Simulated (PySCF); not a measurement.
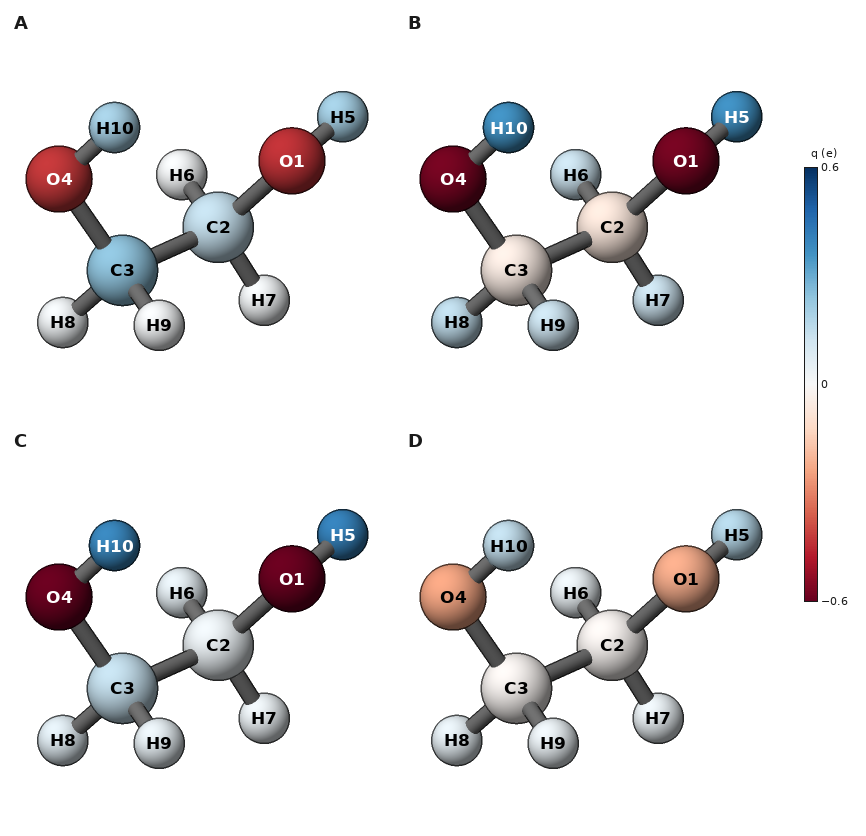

Atomic charges of one calculation by 4 schemes, on one colour scale. The geometry was computed by an optimisation with PBE0-D3(BJ)/def2-TZVP. No frequency run is at hand to confirm it as a minimum. Computed with PBE0/pcSseg-2 (PySCF 2.14.0).

**The schemes are ESP-fitted, Hirshfeld, IAO, Mulliken. Which panel shows which?**

A Mulliken, B IAO, C ESP-fitted, D Hirshfeld.

List the charges (e), one line for each set of equivalent atoms.

```csv
atom,Mulliken,IAO,ESP-fitted,Hirshfeld
O1,−0.43,−0.58,−0.60,−0.22
C2,0.14,−0.07,0.04,−0.02
C3,0.24,−0.05,0.14,−0.01
O4,−0.42,−0.57,−0.59,−0.24
H5,0.20,0.37,0.41,0.17
H6,0.01,0.13,0.06,0.04
H7,0.02,0.13,0.04,0.04
H8,0.02,0.15,0.07,0.05
H9,0.01,0.13,0.05,0.04
H10,0.20,0.36,0.39,0.15
```

Timing: the PBE0/pcSseg-2 NMR shielding run behind this (10 atoms in its input) took 15 s (wall time) on one thread of Arm Neoverse V2, with a peak memory of 1 GiB. The host was shared with other jobs.
